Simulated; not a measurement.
# Geometry relaxation, with input and output: Os$_{2}$Pt (part 1 of 2)

The run: geometry relaxation of Os$_{2}$Pt (I4/mmm, 3 atoms in the cell). Method and program: DFT PBE, scalar-relativistic, plane waves, PAW, no spin polarisation.

The structure was built on a prototype by a generator; it need not be a known phase. It belongs to a series of runs on one base structure; here: MoSi2 (C11b) type (I4/mmm, No. 139). Figures and captions count atoms from 1; the log counts them from 0 in places.

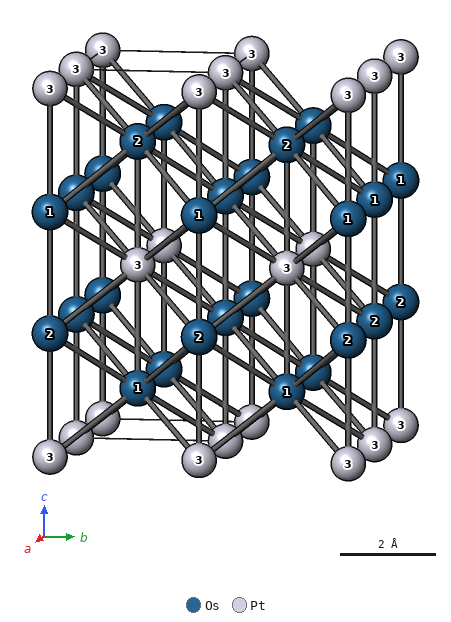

The input geometry (ball-and-stick view of the cell 2 times as large as that of the calculation, set on its symmetry axes, repeated 2 × 2 × 1, seen slightly off an axis; atoms are numbered from 1 in the order of the input).

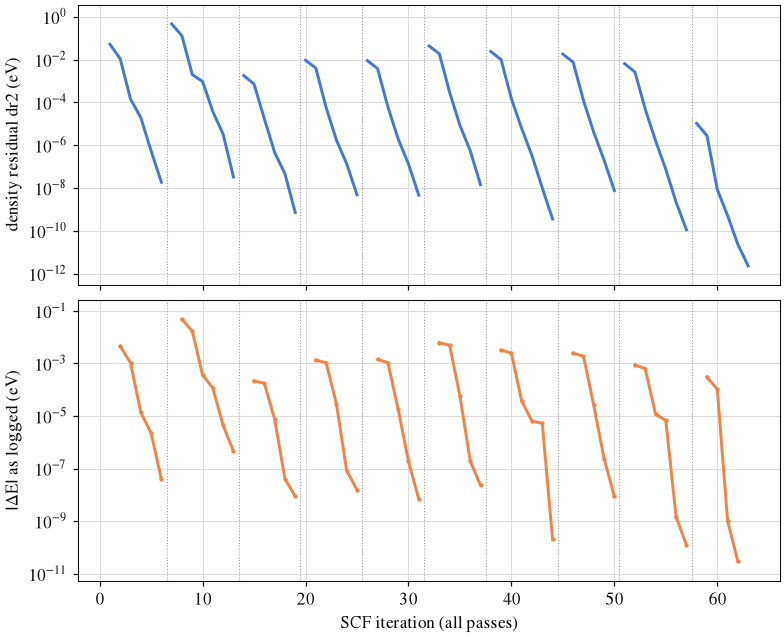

Convergence of the self-consistent field: density residual dr2 and size of the energy change against the SCF iteration. The dotted lines part the SCF passes of the relaxation: geometry steps, rejected trials and re-solves on a re-selected basis. The 10 passes take 6 to 7 iterations each, 63 in all.

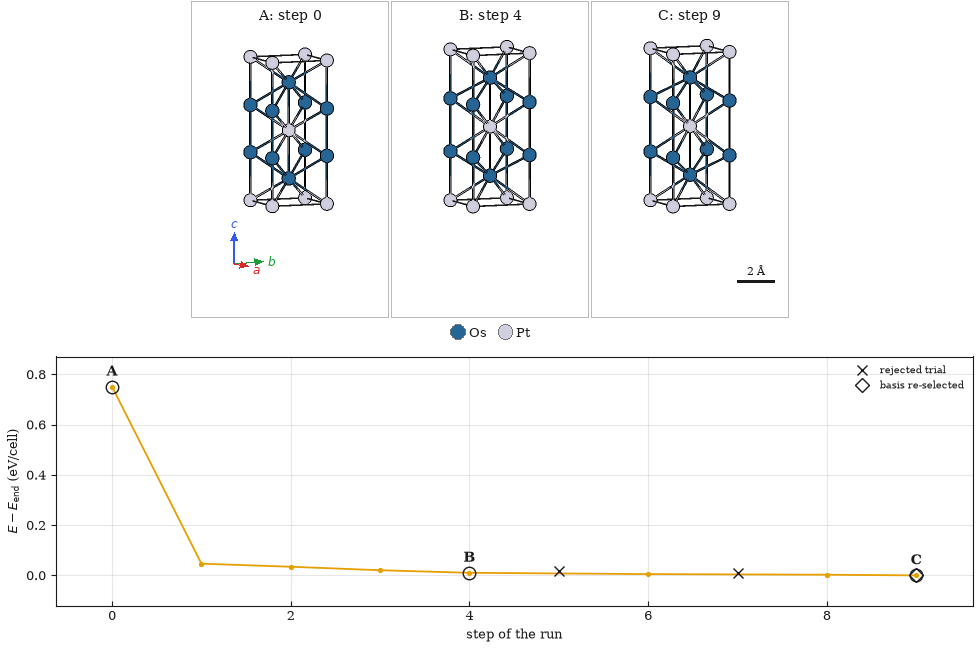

Frames of the relaxation (ball-and-stick view of the cell 2 times as large as that of the calculation, set on its symmetry axes, seen slightly off an axis) above the curves, on which the letters mark them (the first geometry is step 0 here and step 1 in the log).

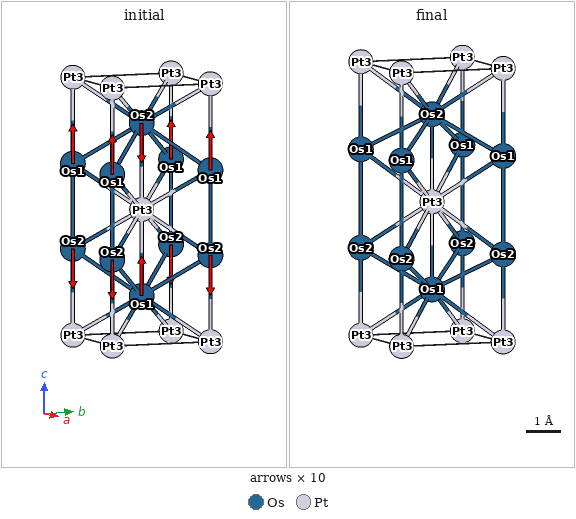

Before (left) and after (right) the relaxation, at one scale (ball-and-stick view of the cell 2 times as large as that of the calculation, set on its symmetry axes, seen slightly off an axis). The red arrows give the displacements (without the part carried along by the change of the cell), magnified 10 times. After 8 geometry steps the energy has fallen by 0.748 eV per cell of the calculation. The largest force component goes from 0.79 to 0.01 eV/Å. Pressure: 49.71 GPa at the start and 0.00 GPa at the end. The line search rejected the trial steps at points 5, 7 (counted from 0) and went back. The largest moves relative to the cell, 0.12 Å, are those of Os1 and Os2. Pt stays in place. The drawn cell changes as follows: a = b 3.204 → 3.313 Å (+3.4 %), c 7.860 → 8.335 Å (+6.0 %); the volume changes by +13.3 %. Among the contacts that change: Os1–Os2 2.594 → 2.998 Å, Os1–Pt3 2.611 → 2.781 Å. The space group stays I4/mmm (No. 139). A last SCF at the same geometry on a re-selected plane-wave basis shifts the energy by −2.7 meV per cell of the calculation. (Atoms are counted from 1 in the order of the input.)

These pictures come from the run below.

### Input file
```yaml
crystal:
  lattice:
    - [-1.6021011179, 1.6021011179, 3.9301543049]
    - [1.6021011179, -1.6021011179, 3.9301543049]
    - [1.6021011179, 1.6021011179, -3.9301543049]
  atoms:
    - { symbol: Os, position: [0.665, 0.665, 0.0] }
    - { symbol: Os, position: [0.335, 0.335, 0.0] }
    - { symbol: Pt, position: [0.0, 0.0, 0.0] }
basis:
  ecutwfc: 420
kpoints:
  mp_grid: { grid: [8, 8, 8] }
hamiltonian:
  xc: pbe
scf:
  occupations: { method: gaussian, width: 0.1 }
  lower_state_search: "off"
output:
  forces: true
  stress: true
  eigenvalues: true
relax:
  adjacent_minimum: "off"
  f_tol: 0.04
  max_steps: 70
  cell: { stress_tol: 0.4 }
```

Run as:
```bash
dft run input.yaml --threads 1 --pin off --max-ram 2560MiB --backend cpu --events-out ev --progress --plain --runs-dir out
```

### Output
```
basis.fft_grid_basis auto: the FFT boxes are laid along the combinations [[1, 0, 1], [0, 1, 1], [0, 0, 1]] of the cell's own vectors, 3.204, 3.204 and 4.536 Å long. The dense box has 24×24×32 points. Along the cell's own vectors, as sized, it would have 32×32×32, 1.78 times as many. Of the 16 symmetry operations that the crystal satisfies within crystal.symmetry.tolerance (time reversal apart; of a slab, those that keep its plane) the dense box along the cell's own vectors carries 16, and the one as laid loses 12 of those. basis.fft_grid_basis: typed keeps the cell's own vectors: state it where this run's energies or levels are differenced outside the engine with another run's, or held beside a run that keeps those vectors.
Engine: dft, aarch64-unknown-linux-gnu
Pseudopotentials: kind: paw
Pseudopotential: Os, paw, valence charge 16, recommended cutoff 420 eV (normal), Os.paw
Pseudopotential: Pt, paw, valence charge 18, recommended cutoff 420 eV (normal), Pt.paw
Functional definition: PBE
  parameter kappa = 0.804
  parameter beta = 0.06672455060314922
  exchange = pbe_x(kappa = kappa, mu = beta*pi^2/3)
  correlation = pbe_c(beta = beta)
Crystal: 3 atoms, lattice volume = 40.351 Å³
Basis set: ecut = 420 eV, 793 PW (Γ), FFT grids on a1+a3, a2+a3, a3, exchange–correlation on 48×48×64 points (8 copies of the dense FFT grid, shifted against one another)
Bands: 30, of which v1, the nominal top of the filled ones, is band 25 counted from 1 (24 counted from 0)
Symmetry: 16 space group operations
Space group: I4/mmm (ITA 139), of the structure as read, at distance tolerance 3.4e-5 Å
k-points: 59 of 512
Non-local potential: Os, projectors of the file, l = 0: 3, l = 1: 2, l = 2: 2, l = 3: 1
Non-local potential: Pt, projectors of the file, l = 0: 3, l = 1: 2, l = 2: 2, l = 3: 1
PAW form: soft (Blöchl's): semilocal exchange-correlation on the pseudo side does not see the compensation charge
PAW one-centre angular grid: Os, 590 points (default); XC on 64 Gauss nodes
PAW one-centre angular grid: Pt, 590 points (default); XC on 64 Gauss nodes
Initial density: superposition of atomic densities (neutral atoms: chi_scale 0, normalization atom), corrected by the library's trained network
Initial wavefunctions: pseudopotential atomic-orbital guess
Functional: x = pbe(κ = 0.804, μ = 0.2195149727645171), c = pbe(β = 0.06672455060314922)
SCF iter   1: F=—  HF=-35289.869934 eV  |F-HF|=—  |Δ(HF+E_count)|=         —  Δρ=1.15e-2  dr2=5.21e-2  ethr=1.77e-3  ⟨swp⟩=5.2  Hψ=6349  notcnv=0
preconditioner: auto → Kerker (q_TF=auto, 2.828 Å⁻¹)  [metal: Δε(μ)=0.006 eV  Ē_g=7.034 eV  σ=0.100 eV  W_gap=0.03  n_scr=14 (ndim 8)  ℏωp=29.8 eV  f_vac=0.000  D(μ)=4.78/eV (n_scr^D=76)]
SCF iter   2: F=—  HF=-35289.865403 eV  |F-HF|=—  |Δ(HF+E_count)|=   4.53e-3  Δρ=5.33e-3  dr2=1.08e-2  ethr=1.04e-4  ⟨swp⟩=1.0  Hψ=2242  notcnv=0
SCF iter   3: F=—  HF=-35289.864345 eV  |F-HF|=—  |Δ(HF+E_count)|=   1.06e-3  Δρ=9.58e-4  dr2=1.42e-4  ethr=2.16e-5  ⟨swp⟩=2.3  Hψ=2411  notcnv=0
SCF iter   4: F=—  HF=-35289.864358 eV  |F-HF|=—  |Δ(HF+E_count)|=   1.37e-5  Δρ=2.10e-4  dr2=1.93e-5  ethr=2.85e-7  ⟨swp⟩=2.3  Hψ=2974  notcnv=0
SCF iter   5: F=—  HF=-35289.864356 eV  |F-HF|=—  |Δ(HF+E_count)|=   2.25e-6  Δρ=4.09e-5  dr2=5.46e-7  ethr=3.87e-8  ⟨swp⟩=2.5  Hψ=2782  notcnv=0
SCF iter   6: F=-35289.864356 eV  HF=-35289.864356 eV  |F-HF|=1.02e-8  |Δ(HF+E_count)|=   3.90e-8  Δρ=5.94e-6  dr2=1.85e-8  ethr=2.00e-10  ⟨swp⟩=5.3  Hψ=6631  notcnv=0
SCF 1 converged in 6 iterations: F = -35289.864356 eV  dr2 = 1.85e-8
  greatest PAW one-centre occupation: 1.000 electrons in one spin orbital (limit 2), on the Pt atom at site 2 (counted from 0), in its partial waves of l = 0
relax step   1: F+E_penalty+E_count = -35289.86435587 eV  Δ(F+E_penalty+E_count) = +0.000e0 eV  max|allowed force component| = 7.874e-1 eV/Å  Δτ_max = 0.0000 Å  P = +49.713 GPa  Ω = 40.351 Å³  (6 SCF iters, dr2 threshold 1.00e-7 eV, accepted)
Crystal: 3 atoms, lattice volume = 45.644 Å³
Basis set: ecut = 420 eV, 897 PW (Γ), FFT grids on a1+a3, a2+a3, a3, exchange–correlation on 48×48×64 points (8 copies of the dense FFT grid, shifted against one another)
Initial density: handed on by an earlier stage of this run
Initial wavefunctions: those handed on with the density
iter 1 solved again at ethr=9.18e-4 eV; its pass at ethr=3.10e-3 eV (dr2=4.59e-1 eV) is discarded
SCF iter   1: F=—  HF=-35290.633835 eV  |F-HF|=—  |Δ(HF+E_count)|=         —  Δρ=2.20e-2  dr2=4.61e-1  ethr=9.18e-4  ⟨swp⟩=1.0  Hψ=8070  notcnv=0
preconditioner: auto → Kerker (q_TF=auto, 2.770 Å⁻¹)  [metal: Δε(μ)=0.015 eV  Ē_g=6.026 eV  σ=0.100 eV  W_gap=0.08  n_scr=14 (ndim 8)  ℏωp=28.0 eV  f_vac=0.000  D(μ)=4.56/eV (n_scr^D=52)]
SCF iter   2: F=—  HF=-35290.586579 eV  |F-HF|=—  |Δ(HF+E_count)|=   4.73e-2  Δρ=1.12e-2  dr2=1.27e-1  ethr=9.18e-4  ⟨swp⟩=1.2  Hψ=1785  notcnv=0
SCF iter   3: F=—  HF=-35290.569315 eV  |F-HF|=—  |Δ(HF+E_count)|=   1.73e-2  Δρ=2.49e-3  dr2=1.97e-3  ethr=2.54e-4  ⟨swp⟩=1.5  Hψ=1876  notcnv=0
SCF iter   4: F=—  HF=-35290.568947 eV  |F-HF|=—  |Δ(HF+E_count)|=   3.68e-4  Δρ=1.06e-3  dr2=9.41e-4  ethr=3.94e-6  ⟨swp⟩=2.0  Hψ=3252  notcnv=0
SCF iter   5: F=—  HF=-35290.568833 eV  |F-HF|=—  |Δ(HF+E_count)|=   1.14e-4  Δρ=2.89e-4  dr2=3.70e-5  ethr=1.88e-6  ⟨swp⟩=1.6  Hψ=1913  notcnv=0
SCF iter   6: F=—  HF=-35290.568828 eV  |F-HF|=—  |Δ(HF+E_count)|=   4.37e-6  Δρ=7.55e-5  dr2=3.20e-6  ethr=7.41e-8  ⟨swp⟩=1.9  Hψ=2107  notcnv=0
SCF iter   7: F=-35290.568828 eV  HF=-35290.568828 eV  |F-HF|=1.32e-8  |Δ(HF+E_count)|=   4.57e-7  Δρ=8.43e-6  dr2=3.25e-8  ethr=6.00e-10  ⟨swp⟩=5.5  Hψ=6815  notcnv=0
SCF 2 converged in 7 iterations: F = -35290.568828 eV  dr2 = 3.25e-8
relax step   2: F+E_penalty+E_count = -35290.56882795 eV  Δ(F+E_penalty+E_count) = -7.045e-1 eV  max|allowed force component| = 4.745e-1 eV/Å  Δτ_max = 0.0175 Å  P = -2.661 GPa  Ω = 45.644 Å³  energy of the carried Pulay correction = -3.565e-3 eV  (7 SCF iters, dr2 threshold 3.00e-7 eV, accepted)
Crystal: 3 atoms, lattice volume = 45.356 Å³
iter 1 solved again at ethr=3.55e-6 eV; its pass at ethr=3.10e-3 eV (dr2=1.77e-3 eV) is discarded
SCF iter   1: F=—  HF=-35290.581427 eV  |F-HF|=—  |Δ(HF+E_count)|=         —  Δρ=1.58e-3  dr2=1.78e-3  ethr=3.55e-6  ⟨swp⟩=2.2  Hψ=7588  notcnv=0
preconditioner: auto → Kerker (q_TF=auto, 2.773 Å⁻¹)  [metal: Δε(μ)=0.005 eV  Ē_g=5.988 eV  σ=0.100 eV  W_gap=0.03  n_scr=14 (ndim 8)  ℏωp=28.1 eV  f_vac=0.000  D(μ)=5.28/eV (n_scr^D=78)]
SCF iter   2: F=—  HF=-35290.581208 eV  |F-HF|=—  |Δ(HF+E_count)|=   2.18e-4  Δρ=9.23e-4  dr2=7.17e-4  ethr=3.55e-6  ⟨swp⟩=1.0  Hψ=1770  notcnv=0
SCF iter   3: F=—  HF=-35290.581031 eV  |F-HF|=—  |Δ(HF+E_count)|=   1.77e-4  Δρ=1.50e-4  dr2=1.73e-5  ethr=1.43e-6  ⟨swp⟩=2.0  Hψ=2471  notcnv=0
SCF iter   4: F=—  HF=-35290.581024 eV  |F-HF|=—  |Δ(HF+E_count)|=   7.55e-6  Δρ=3.82e-5  dr2=4.57e-7  ethr=3.47e-8  ⟨swp⟩=2.0  Hψ=2504  notcnv=0
iter 5 did not close the SCF: its close was put off for the readings that it lacked (scf_convergence_deferred on its scf_iter line)
SCF iter   5: F=-35290.581024 eV  HF=-35290.581024 eV  |F-HF|=2.58e-8  |Δ(HF+E_count)|=   4.09e-8  Δρ=7.93e-6  dr2=4.63e-8  ethr=9.14e-10  ⟨swp⟩=2.0  Hψ=2506  notcnv=0
SCF iter   6: F=-35290.581024 eV  HF=-35290.581024 eV  |F-HF|=1.89e-10  |Δ(HF+E_count)|=   8.83e-9  Δρ=1.27e-6  dr2=7.19e-10  ethr=9.26e-11  ⟨swp⟩=2.0  Hψ=5395  notcnv=0
SCF 3 converged in 6 iterations: F = -35290.581024 eV  dr2 = 7.19e-10
relax step   3: F+E_penalty+E_count = -35290.58102365 eV  Δ(F+E_penalty+E_count) = -1.220e-2 eV  max|allowed force component| = 3.901e-1 eV/Å  Δτ_max = 0.0097 Å  P = -0.663 GPa  Ω = 45.356 Å³  energy of the carried Pulay correction = -3.382e-3 eV  (6 SCF iters, dr2 threshold 3.00e-7 eV, accepted)
Crystal: 3 atoms, lattice volume = 45.081 Å³
iter 1 solved again at ethr=1.88e-5 eV; its pass at ethr=3.10e-3 eV (dr2=9.38e-3 eV) is discarded
SCF iter   1: F=—  HF=-35290.597373 eV  |F-HF|=—  |Δ(HF+E_count)|=         —  Δρ=4.20e-3  dr2=9.25e-3  ethr=1.88e-5  ⟨swp⟩=1.0  Hψ=7726  notcnv=0
preconditioner: auto → Kerker (q_TF=auto, 2.776 Å⁻¹)  [metal: Δε(μ)=0.007 eV  Ē_g=6.036 eV  σ=0.100 eV  W_gap=0.04  n_scr=14 (ndim 8)  ℏωp=28.2 eV  f_vac=0.000  D(μ)=4.74/eV (n_scr^D=76)]
SCF iter   2: F=—  HF=-35290.596031 eV  |F-HF|=—  |Δ(HF+E_count)|=   1.34e-3  Δρ=2.44e-3  dr2=4.01e-3  ethr=1.85e-5  ⟨swp⟩=1.0  Hψ=1770  notcnv=0
SCF iter   3: F=—  HF=-35290.594958 eV  |F-HF|=—  |Δ(HF+E_count)|=   1.07e-3  Δρ=3.88e-4  dr2=5.77e-5  ethr=8.01e-6  ⟨swp⟩=2.0  Hψ=2522  notcnv=0
SCF iter   4: F=—  HF=-35290.594928 eV  |F-HF|=—  |Δ(HF+E_count)|=   2.94e-5  Δρ=6.55e-5  dr2=1.75e-6  ethr=1.15e-7  ⟨swp⟩=2.0  Hψ=2529  notcnv=0
iter 5 did not close the SCF: its close was put off for the readings that it lacked (scf_convergence_deferred on its scf_iter line)
SCF iter   5: F=-35290.594928 eV  HF=-35290.594928 eV  |F-HF|=3.88e-8  |Δ(HF+E_count)|=   8.37e-8  Δρ=1.77e-5  dr2=1.35e-7  ethr=3.50e-9  ⟨swp⟩=1.1  Hψ=1777  notcnv=0
SCF iter   6: F=-35290.594928 eV  HF=-35290.594928 eV  |F-HF|=1.05e-9  |Δ(HF+E_count)|=   1.56e-8  Δρ=3.45e-6  dr2=4.80e-9  ethr=2.70e-10  ⟨swp⟩=2.1  Hψ=5859  notcnv=0
SCF 4 converged in 6 iterations: F = -35290.594928 eV  dr2 = 4.80e-9
relax step   4: F+E_penalty+E_count = -35290.59492819 eV  Δ(F+E_penalty+E_count) = -1.390e-2 eV  max|allowed force component| = 1.754e-1 eV/Å  Δτ_max = 0.0263 Å  P = +1.741 GPa  Ω = 45.081 Å³  energy of the carried Pulay correction = -3.207e-3 eV  (6 SCF iters, dr2 threshold 3.00e-7 eV, accepted)
Crystal: 3 atoms, lattice volume = 45.425 Å³
iter 1 solved again at ethr=1.81e-5 eV; its pass at ethr=3.10e-3 eV (dr2=9.04e-3 eV) is discarded
SCF iter   1: F=—  HF=-35290.607694 eV  |F-HF|=—  |Δ(HF+E_count)|=         —  Δρ=4.82e-3  dr2=8.93e-3  ethr=1.81e-5  ⟨swp⟩=1.9  Hψ=6856  notcnv=0
preconditioner: auto → Kerker (q_TF=auto, 2.772 Å⁻¹)  [metal: Δε(μ)=0.006 eV  Ē_g=6.005 eV  σ=0.100 eV  W_gap=0.04  n_scr=14 (ndim 8)  ℏωp=28.1 eV  f_vac=0.000  D(μ)=4.94/eV (n_scr^D=76)]
SCF iter   2: F=—  HF=-35290.606266 eV  |F-HF|=—  |Δ(HF+E_count)|=   1.43e-3  Δρ=2.72e-3  dr2=3.77e-3  ethr=1.79e-5  ⟨swp⟩=1.0  Hψ=1770  notcnv=0
SCF iter   3: F=—  HF=-35290.605199 eV  |F-HF|=—  |Δ(HF+E_count)|=   1.07e-3  Δρ=4.02e-4  dr2=6.16e-5  ethr=7.53e-6  ⟨swp⟩=2.0  Hψ=2525  notcnv=0
SCF iter   4: F=—  HF=-35290.605181 eV  |F-HF|=—  |Δ(HF+E_count)|=   1.83e-5  Δρ=6.99e-5  dr2=1.97e-6  ethr=1.23e-7  ⟨swp⟩=2.0  Hψ=2478  notcnv=0
iter 5 did not close the SCF: its close was put off for the readings that it lacked (scf_convergence_deferred on its scf_iter line)
SCF iter   5: F=-35290.605181 eV  HF=-35290.605181 eV  |F-HF|=5.38e-8  |Δ(HF+E_count)|=   1.91e-7  Δρ=1.63e-5  dr2=1.33e-7  ethr=3.94e-9  ⟨swp⟩=2.2  Hψ=2519  notcnv=0
SCF iter   6: F=-35290.605181 eV  HF=-35290.605181 eV  |F-HF|=7.06e-10  |Δ(HF+E_count)|=   6.82e-9  Δρ=3.68e-6  dr2=4.61e-9  ethr=2.66e-10  ⟨swp⟩=2.2  Hψ=5444  notcnv=0
SCF 5 converged in 6 iterations: F = -35290.605181 eV  dr2 = 4.61e-9
relax step   5: F+E_penalty+E_count = -35290.60518075 eV  Δ(F+E_penalty+E_count) = -1.025e-2 eV  max|allowed force component| = 1.353e-1 eV/Å  Δτ_max = 0.0269 Å  P = +0.387 GPa  Ω = 45.425 Å³  energy of the carried Pulay correction = -3.426e-3 eV  (6 SCF iters, dr2 threshold 3.00e-7 eV, accepted)
Crystal: 3 atoms, lattice volume = 45.965 Å³
iter 1 solved again at ethr=9.18e-5 eV; its pass at ethr=3.10e-3 eV (dr2=4.59e-2 eV) is discarded
```

Timing: the PBE cell relaxation behind this (3 atoms in its input) took 34 s of wall time on one thread of Arm Neoverse V2, with a peak memory of 0.37 GiB. The host was shared with other jobs. The program was a development build.
